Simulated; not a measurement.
**ErN: density, localisation and related maps**

```
Er N
1.0
     3.96539    0.00000    0.00000
    -1.98270    3.43413    0.00000
     0.00000    0.00000    4.84558
Er N
2 2
Direct
  0.33333 0.66667 0.94381
  0.66667 0.33333 0.44381
  0.33333 0.66667 0.44119
  0.66667 0.33333 0.94119
```

Space group P6₃mc; a generated structure, not necessarily the stable one; computed without spin polarisation; no Hubbard U on the f states and no spin–orbit coupling.

Computed with DFT PBE, scalar-relativistic, plane waves, PAW; 4f electrons in the core of a trivalent norm-conserving potential.

In a pseudopotential calculation such maps are meaningful between the atoms, not at the nuclei.

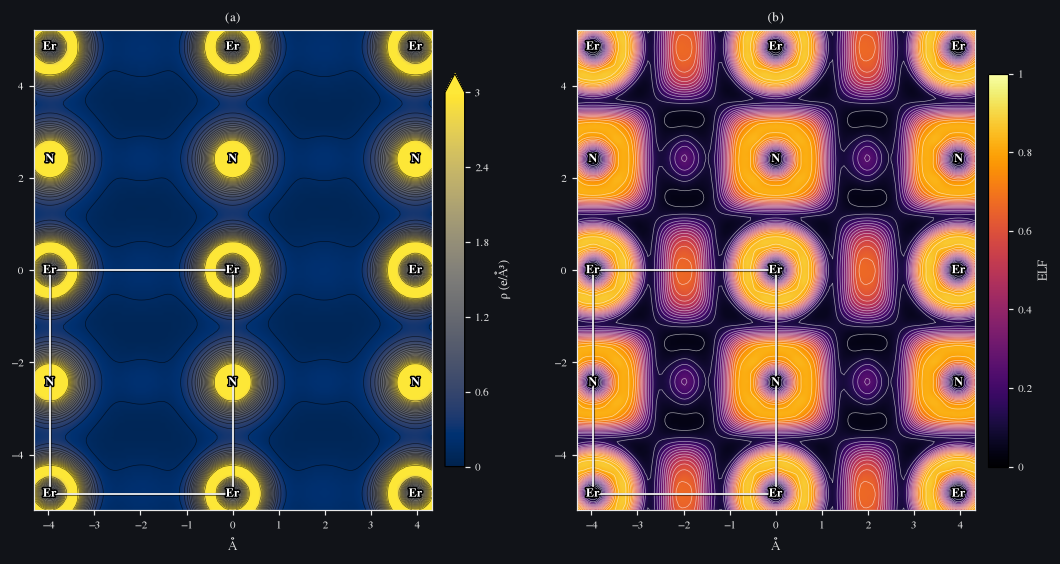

Figure 1. (a) valence charge density (pseudo); (b) electron localisation function on the (100) plane of the conventional cell.

Question: Read the bonding off the picture.

Answer: The section cuts through Er and N sites. Er–N (2.44 Å): ρ at the midpoint is about 0.35 e/Å³; the ELF peaks at about 0.80 in the valence shell of N, 0.7 Å from its nucleus, and drops to about 0.15 between the two atoms; no shared electron pair shows on this line. Between the atoms the lowest density in this plane is 0.07 e/Å³. The features right at Er lie inside the core regions, where the map follows smoothed inner orbitals and isn't to be read closely.

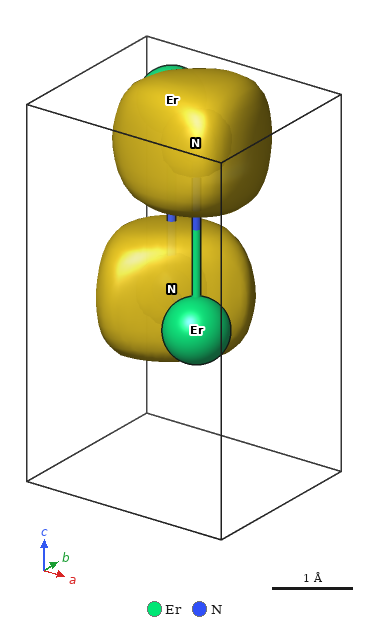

Figure 2. Isosurface of the ELF at 0.7 (yellow), seen slightly off an axis. Only the valence region is drawn (cores and ρ < 0.01 e/Å³ removed). Sticks mark near contacts.

Question: Describe the localisation domains.

Answer: At this value the surface marks out two regions wrapped around N (the valence shell of each), counted in one cell of 4 atoms. Regions shared between cells count once. Profiles from the grid: Er–N (2.29 Å): the ELF peaks at about 0.80 in the valence shell of N, 0.7 Å from its nucleus, and drops to about 0.15 between the two atoms; no shared electron pair shows on this line. Er–N (2.41 Å): the ELF peaks at about 0.80 in the valence shell of N, 0.7 Å from its nucleus, and drops to about 0.15 between the two atoms (no localised pair shows between them).

Question: Does the calculation make it a metal, or give it a gap?

Answer: It is gapped, with a Kohn–Sham gap of 0.67 eV on the k-point mesh, an upper bound to the gap of this method.

The PBE single point behind this (4 atoms in its input) needed 71 s of wall time on one thread of Arm Neoverse V2, with a peak memory of 0.67 GiB. The command was `dft run input.yaml --threads 1 --pin off --max-ram 2816MiB --backend cpu --events-out ev --progress --plain --runs-dir out`. The host was shared with other jobs. The program was a development build.
